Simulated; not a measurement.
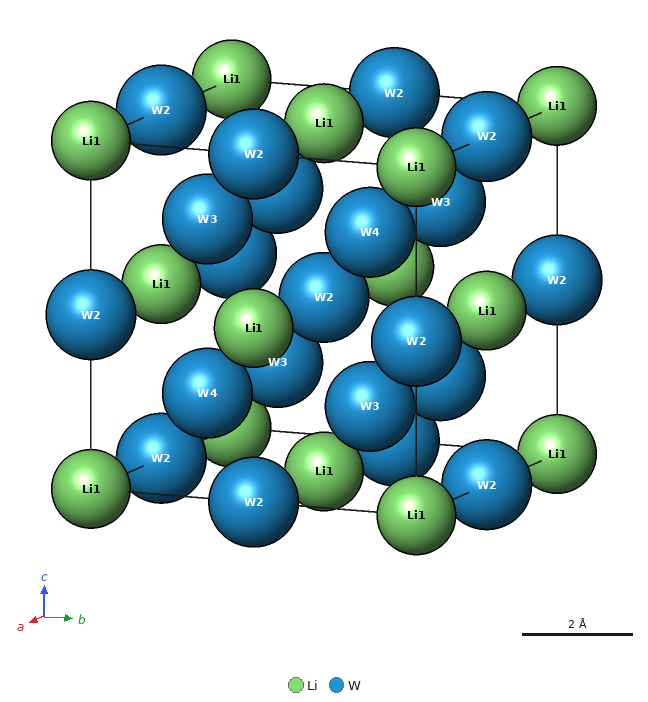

Fig. 1: The structure as given in the input (spheres-only view of the cell 4 times as large as that of the calculation, set on its symmetry axes, seen slightly off an axis; atoms are numbered from 1 in the order of the input).

Geometry relaxation, with input and output: LiW3 (part 1 of 2)

- system: LiW3 (Fm-3m, 4 atoms in the cell)
- method: DFT PBE, scalar-relativistic, plane waves, PAW, no spin polarisation

The structure was made by swapping elements on the sites of another compound; it need not be a known phase. It belongs to a series of runs on one base structure; here: BiF3 (D0_3) type (Fm-3m, No. 225). Figures and captions count atoms from 1; the log counts them from 0 in places.

Input
```yaml
crystal:
  lattice:
    - [0.0, 3.2511465306, 3.2511465306]
    - [3.2511465306, 0.0, 3.2511465306]
    - [3.2511465306, 3.2511465306, 0.0]
  atoms:
    - { symbol: Li, position: [0.0, 0.0, 0.0] }
    - { symbol: W, position: [0.5, 0.5, 0.5] }
    - { symbol: W, position: [0.25, 0.25, 0.25] }
    - { symbol: W, position: [0.75, 0.75, 0.75] }
basis:
  ecutwfc: 420
kpoints:
  mp_grid: { grid: [4, 4, 4] }
hamiltonian:
  xc: pbe
scf:
  occupations: { method: gaussian, width: 0.1 }
  lower_state_search: "off"
output:
  forces: true
  stress: true
  eigenvalues: true
relax:
  adjacent_minimum: "off"
  f_tol: 0.04
  max_steps: 70
  cell: { stress_tol: 0.4 }
```

Run on 1 thread of Intel Xeon @ 2.90GHz (Ice Lake), 192 GiB of memory available, shared host.

Launched with:
```bash
dft run input.yaml --threads 1 --pin off --max-ram 2560MiB --backend cpu --events-out ev --progress --plain --runs-dir out
```

Log
```
Engine: dft, x86_64-unknown-linux-gnu
Pseudopotentials: kind: paw
Pseudopotential: Li, paw, valence charge 3, recommended cutoff 420 eV (normal), Li.paw
Pseudopotential: W, paw, valence charge 14, recommended cutoff 420 eV (normal), W.paw
Functional definition: PBE
  parameter kappa = 0.804
  parameter beta = 0.06672455060314922
  exchange = pbe_x(kappa = kappa, mu = beta*pi^2/3)
  correlation = pbe_c(beta = beta)
Crystal: 4 atoms, lattice volume = 68.729 Å³
Basis set: ecut = 420 eV, 1363 PW (Γ), exchange–correlation on 64×64×64 points (8 copies of the dense FFT grid, shifted against one another)
Bands: 27, of which v1, the nominal top of the filled ones, is band 23 counted from 1 (22 counted from 0)
Symmetry: 48 space group operations
Space group: Fm-3m (ITA 225), of the structure as read, at distance tolerance 4.1e-5 Å
k-points: 8 of 64
Non-local potential: Li, projectors of the file, l = 0: 3, l = 1: 2, l = 2: 1
Non-local potential: W, projectors of the file, l = 0: 3, l = 1: 2, l = 2: 2, l = 3: 1
PAW form: soft (Blöchl's): semilocal exchange-correlation on the pseudo side does not see the compensation charge
PAW one-centre angular grid: Li, 110 points (default); XC on 64 Gauss nodes
PAW one-centre angular grid: W, 590 points (default); XC on 64 Gauss nodes
Initial density: superposition of atomic densities (neutral atoms: chi_scale 0, normalization atom), corrected by the library's trained network
Initial wavefunctions: pseudopotential atomic-orbital guess
Functional: x = pbe(κ = 0.804, μ = 0.2195149727645171), c = pbe(β = 0.06672455060314922)
SCF iter   1: F=—  HF=-31356.811298 eV  |F-HF|=—  |Δ(HF+E_count)|=         —  Δρ=9.67e-3  dr2=7.58e-2  ethr=1.77e-3  ⟨swp⟩=4.9  Hψ=862  notcnv=0
preconditioner: auto → none  [insulator: Δε(μ)=0.111 eV  Ē_g=3.861 eV  σ=0.100 eV  W_gap=0.52  n_scr=14 (ndim 8)  ℏωp=19.5 eV  f_vac=0.000  D(μ)=4.45/eV (n_scr^D=58)  ε∞_Penn≈26.6]
SCF iter   2: F=—  HF=-31356.802178 eV  |F-HF|=—  |Δ(HF+E_count)|=   9.12e-3  Δρ=4.02e-3  dr2=4.09e-3  ethr=1.68e-4  ⟨swp⟩=1.0  Hψ=280  notcnv=0
SCF iter   3: F=—  HF=-31356.802066 eV  |F-HF|=—  |Δ(HF+E_count)|=   1.12e-4  Δρ=1.16e-3  dr2=3.85e-4  ethr=9.09e-6  ⟨swp⟩=1.1  Hψ=216  notcnv=0
SCF iter   4: F=—  HF=-31356.802084 eV  |F-HF|=—  |Δ(HF+E_count)|=   1.79e-5  Δρ=1.32e-4  dr2=2.60e-5  ethr=8.57e-7  ⟨swp⟩=2.0  Hψ=284  notcnv=0
SCF iter   5: F=—  HF=-31356.802080 eV  |F-HF|=—  |Δ(HF+E_count)|=   3.84e-6  Δρ=3.16e-5  dr2=6.30e-7  ethr=5.78e-8  ⟨swp⟩=2.0  Hψ=287  notcnv=0
SCF iter   6: F=-31356.802080 eV  HF=-31356.802080 eV  |F-HF|=2.47e-10  |Δ(HF+E_count)|=   1.85e-9  Δρ=4.96e-6  dr2=7.49e-9  ethr=2.22e-10  ⟨swp⟩=6.6  Hψ=832  notcnv=0
SCF 1 converged in 6 iterations: F = -31356.802080 eV  dr2 = 7.49e-9
  greatest PAW one-centre occupation: 1.000 electrons in one spin orbital (limit 2), on the Li atom at site 0 (counted from 0), in its partial waves of l = 0
relax step   1: F+E_penalty+E_count = -31356.80207993 eV  Δ(F+E_penalty+E_count) = +0.000e0 eV  max|allowed force component| = 1.041e-17 eV/Å  Δτ_max = 0.0000 Å  P = -18.681 GPa  Ω = 68.729 Å³  (6 SCF iters, dr2 threshold 1.00e-7 eV, accepted)
Crystal: 4 atoms, lattice volume = 59.159 Å³
Basis set: ecut = 420 eV, 1139 PW (Γ), exchange–correlation on 64×64×64 points (8 copies of the dense FFT grid, shifted against one another)
Initial density: handed on by an earlier stage of this run
Initial wavefunctions: those handed on with the density
iter 1 solved again at ethr=8.43e-5 eV; its pass at ethr=3.10e-3 eV (dr2=3.79e-2 eV) is discarded
SCF iter   1: F=—  HF=-31357.223180 eV  |F-HF|=—  |Δ(HF+E_count)|=         —  Δρ=7.04e-3  dr2=3.79e-2  ethr=8.43e-5  ⟨swp⟩=1.2  Hψ=1186  notcnv=0
preconditioner: auto → Kerker (q_TF=auto, 2.607 Å⁻¹)  [metal: Δε(μ)=0.024 eV  Ē_g=4.480 eV  σ=0.100 eV  W_gap=0.14  n_scr=14 (ndim 8)  ℏωp=21.0 eV  f_vac=0.000  D(μ)=9.89/eV (n_scr^D=168)]
SCF iter   2: F=—  HF=-31357.218331 eV  |F-HF|=—  |Δ(HF+E_count)|=   4.85e-3  Δρ=3.76e-3  dr2=9.47e-3  ethr=8.42e-5  ⟨swp⟩=1.0  Hψ=216  notcnv=0
SCF iter   3: F=—  HF=-31357.217096 eV  |F-HF|=—  |Δ(HF+E_count)|=   1.24e-3  Δρ=5.39e-4  dr2=1.96e-4  ethr=2.11e-5  ⟨swp⟩=2.0  Hψ=266  notcnv=0
SCF iter   4: F=—  HF=-31357.217059 eV  |F-HF|=—  |Δ(HF+E_count)|=   3.72e-5  Δρ=1.02e-4  dr2=9.28e-6  ethr=4.37e-7  ⟨swp⟩=2.0  Hψ=285  notcnv=0
SCF iter   5: F=—  HF=-31357.217057 eV  |F-HF|=—  |Δ(HF+E_count)|=   1.95e-6  Δρ=2.95e-5  dr2=5.72e-7  ethr=2.06e-8  ⟨swp⟩=2.1  Hψ=362  notcnv=0
SCF iter   6: F=-31357.217057 eV  HF=-31357.217057 eV  |F-HF|=2.62e-10  |Δ(HF+E_count)|=   6.99e-8  Δρ=3.75e-6  dr2=6.00e-9  ethr=8.89e-10  ⟨swp⟩=5.5  Hψ=788  notcnv=0
SCF 2 converged in 6 iterations: F = -31357.217057 eV  dr2 = 6.00e-9
relax step   2: F+E_penalty+E_count = -31357.21705674 eV  Δ(F+E_penalty+E_count) = -4.150e-1 eV  max|allowed force component| = 4.742e-17 eV/Å  Δτ_max = 0.0000 Å  P = +8.029 GPa  Ω = 59.159 Å³  energy of the carried Pulay correction = +2.700e-3 eV  (6 SCF iters, dr2 threshold 4.00e-7 eV, accepted)
Crystal: 4 atoms, lattice volume = 61.743 Å³
Basis set: ecut = 420 eV, 1243 PW (Γ), exchange–correlation on 64×64×64 points (8 copies of the dense FFT grid, shifted against one another)
iter 1 solved again at ethr=1.18e-5 eV; its pass at ethr=3.10e-3 eV (dr2=5.30e-3 eV) is discarded
SCF iter   1: F=—  HF=-31357.270844 eV  |F-HF|=—  |Δ(HF+E_count)|=         —  Δρ=2.43e-3  dr2=5.33e-3  ethr=1.18e-5  ⟨swp⟩=1.5  Hψ=1024  notcnv=0
preconditioner: auto → Kerker (q_TF=auto, 2.588 Å⁻¹)  [metal: Δε(μ)=0.084 eV  Ē_g=4.293 eV  σ=0.100 eV  W_gap=0.40  n_scr=14 (ndim 8)  ℏωp=20.6 eV  f_vac=0.000  D(μ)=7.45/eV (n_scr^D=112)]
SCF iter   2: F=—  HF=-31357.270203 eV  |F-HF|=—  |Δ(HF+E_count)|=   6.41e-4  Δρ=1.24e-3  dr2=1.18e-3  ethr=1.18e-5  ⟨swp⟩=1.5  Hψ=223  notcnv=0
SCF iter   3: F=—  HF=-31357.270025 eV  |F-HF|=—  |Δ(HF+E_count)|=   1.78e-4  Δρ=1.75e-4  dr2=2.39e-5  ethr=2.62e-6  ⟨swp⟩=2.0  Hψ=262  notcnv=0
SCF iter   4: F=—  HF=-31357.270004 eV  |F-HF|=—  |Δ(HF+E_count)|=   2.09e-5  Δρ=3.43e-5  dr2=1.51e-6  ethr=5.32e-8  ⟨swp⟩=2.0  Hψ=287  notcnv=0
iter 5 did not close the SCF: its close was put off for the readings that it lacked (scf_convergence_deferred on its scf_iter line)
SCF iter   5: F=-31357.270003 eV  HF=-31357.270003 eV  |F-HF|=5.25e-8  |Δ(HF+E_count)|=   4.31e-7  Δρ=1.25e-5  dr2=1.25e-7  ethr=3.36e-9  ⟨swp⟩=2.0  Hψ=288  notcnv=0
SCF iter   6: F=-31357.270003 eV  HF=-31357.270003 eV  |F-HF|=1.49e-10  |Δ(HF+E_count)|=   1.41e-8  Δρ=2.80e-6  dr2=4.12e-9  ethr=2.77e-10  ⟨swp⟩=2.6  Hψ=753  notcnv=0
SCF 3 converged in 6 iterations: F = -31357.270003 eV  dr2 = 4.12e-9
relax step   3: F+E_penalty+E_count = -31357.27000330 eV  Δ(F+E_penalty+E_count) = -5.295e-2 eV  max|allowed force component| = 2.660e-17 eV/Å  Δτ_max = 0.0000 Å  P = -1.106 GPa  Ω = 61.743 Å³  energy of the carried Pulay correction = +1.932e-3 eV  (6 SCF iters, dr2 threshold 4.00e-7 eV, accepted)
Crystal: 4 atoms, lattice volume = 61.418 Å³
iter 1 solved again at ethr=1.56e-7 eV; its pass at ethr=3.10e-3 eV (dr2=7.01e-5 eV) is discarded
SCF iter   1: F=—  HF=-31357.271281 eV  |F-HF|=—  |Δ(HF+E_count)|=         —  Δρ=2.64e-4  dr2=5.59e-5  ethr=1.56e-7  ⟨swp⟩=3.4  Hψ=1150  notcnv=0
preconditioner: auto → Kerker (q_TF=auto, 2.590 Å⁻¹)  [metal: Δε(μ)=0.073 eV  Ē_g=4.316 eV  σ=0.100 eV  W_gap=0.36  n_scr=14 (ndim 8)  ℏωp=20.7 eV  f_vac=0.000  D(μ)=7.89/eV (n_scr^D=112)]
SCF iter   2: F=—  HF=-31357.271268 eV  |F-HF|=—  |Δ(HF+E_count)|=   1.31e-5  Δρ=1.39e-4  dr2=1.34e-5  ethr=1.24e-7  ⟨swp⟩=1.0  Hψ=216  notcnv=0
iter 3 did not close the SCF: its close was put off for the readings that it lacked (scf_convergence_deferred on its scf_iter line)
SCF iter   3: F=-31357.271266 eV  HF=-31357.271266 eV  |F-HF|=1.50e-7  |Δ(HF+E_count)|=   2.04e-6  Δρ=1.94e-5  dr2=2.99e-7  ethr=2.99e-8  ⟨swp⟩=2.0  Hψ=265  notcnv=0
iter 4 did not close the SCF: its close was put off for the readings that it lacked (scf_convergence_deferred on its scf_iter line)
SCF iter   4: F=-31357.271266 eV  HF=-31357.271266 eV  |F-HF|=1.18e-8  |Δ(HF+E_count)|=   6.63e-8  Δρ=4.13e-6  dr2=2.01e-8  ethr=6.65e-10  ⟨swp⟩=2.0  Hψ=289  notcnv=0
iter 5 did not close the SCF: its close was put off for the readings that it lacked (scf_convergence_deferred on its scf_iter line)
SCF iter   5: F=-31357.271266 eV  HF=-31357.271266 eV  |F-HF|=1.86e-10  |Δ(HF+E_count)|=   5.12e-9  Δρ=1.22e-6  dr2=9.17e-10  ethr=4.46e-11  ⟨swp⟩=2.0  Hψ=368  notcnv=0
SCF iter   6: F=-31357.271266 eV  HF=-31357.271266 eV  |F-HF|=3.64e-12  |Δ(HF+E_count)|=  2.91e-11  Δρ=2.31e-7  dr2=2.91e-11  ethr=2.04e-12  ⟨swp⟩=1.0  Hψ=605  notcnv=0
SCF 4 converged in 6 iterations: F = -31357.271266 eV  dr2 = 2.91e-11
relax step   4: F+E_penalty+E_count = -31357.27126623 eV  Δ(F+E_penalty+E_count) = -1.263e-3 eV  max|allowed force component| = 4.857e-17 eV/Å  Δτ_max = 0.0000 Å  P = -0.043 GPa  Ω = 61.418 Å³  energy of the carried Pulay correction = +2.027e-3 eV  (6 SCF iters, dr2 threshold 4.00e-7 eV, accepted)
Basis set: ecut = 420 eV, 1243 PW (Γ), exchange–correlation on 60×60×60 points (8 copies of the dense FFT grid, shifted against one another)
Initial wavefunctions: pseudopotential atomic-orbital guess (no wavefunctions were taken with the density)
iter 1 solved again at ethr=1.15e-8 eV; its pass at ethr=3.10e-3 eV (dr2=5.16e-6 eV) is discarded
SCF iter   1: F=—  HF=-31357.269260 eV  |F-HF|=—  |Δ(HF+E_count)|=         —  Δρ=2.57e-4  dr2=5.62e-6  ethr=1.15e-8  ⟨swp⟩=3.9  Hψ=1564  notcnv=0
preconditioner: auto → Kerker (q_TF=auto, 2.590 Å⁻¹)  [metal: Δε(μ)=0.073 eV  Ē_g=4.316 eV  σ=0.100 eV  W_gap=0.36  n_scr=14 (ndim 8)  ℏωp=20.7 eV  f_vac=0.000  D(μ)=7.87/eV (n_scr^D=112)]
SCF iter   2: F=—  HF=-31357.269269 eV  |F-HF|=—  |Δ(HF+E_count)|=   8.86e-6  Δρ=1.37e-4  dr2=1.56e-6  ethr=1.15e-8  ⟨swp⟩=1.0  Hψ=216  notcnv=0
SCF iter   3: F=—  HF=-31357.269269 eV  |F-HF|=—  |Δ(HF+E_count)|=   1.83e-8  Δρ=5.79e-6  dr2=7.12e-9  ethr=3.47e-9  ⟨swp⟩=2.4  Hψ=395  notcnv=0
iter 4 did not close the SCF: its close was put off for the readings that it lacked (scf_convergence_deferred on its scf_iter line)
SCF iter   4: F=-31357.269269 eV  HF=-31357.269269 eV  |F-HF|=6.18e-11  |Δ(HF+E_count)|=   1.42e-9  Δρ=1.01e-6  dr2=3.35e-10  ethr=1.58e-11  ⟨swp⟩=2.2  Hψ=271  notcnv=0
iter 5 did not close the SCF: its close was put off for the readings that it lacked (scf_convergence_deferred on its scf_iter line)
SCF iter   5: F=-31357.269269 eV  HF=-31357.269269 eV  |F-HF|=2.18e-11  |Δ(HF+E_count)|=  2.91e-11  Δρ=1.11e-7  dr2=2.92e-12  ethr=1.00e-12  ⟨swp⟩=2.4  Hψ=312  notcnv=0
SCF iter   6: F=-31357.269269 eV  HF=-31357.269269 eV  |F-HF|=1.46e-11  |Δ(HF+E_count)|=  1.09e-11  Δρ=1.91e-8  dr2=1.16e-13  ethr=1.00e-12  ⟨swp⟩=1.8  Hψ=478  notcnv=0
SCF 5 converged in 6 iterations: F = -31357.269269 eV  dr2 = 1.16e-13
relax step   5: F+E_penalty+E_count = -31357.26926888 eV  Δ(F+E_penalty+E_count) = +1.997e-3 eV  max|allowed force component| = 4.395e-17 eV/Å  Δτ_max = 0.0000 Å  P = -0.049 GPa  Ω = 61.418 Å³  stress off target by 4.94e-2 GPa  SCF on the basis re-selected at this cell (its energy is not comparable with the rows above)  (6 SCF iters)
```

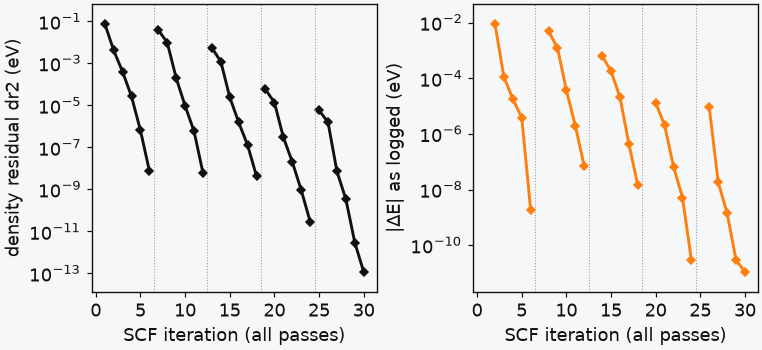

Fig. 2: Convergence of the self-consistent field: density residual dr2 and size of the energy change against the SCF iteration. The dotted lines part the SCF passes of the relaxation: geometry steps, rejected trials and re-solves on a re-selected basis. The 5 passes take 6 iterations each, 30 in all.

The PBE cell relaxation behind this (4 atoms in its input) took 5.1 s on one thread of Intel Xeon Platinum 8375C (Ice Lake). The machine was shared, and the program was a development build.
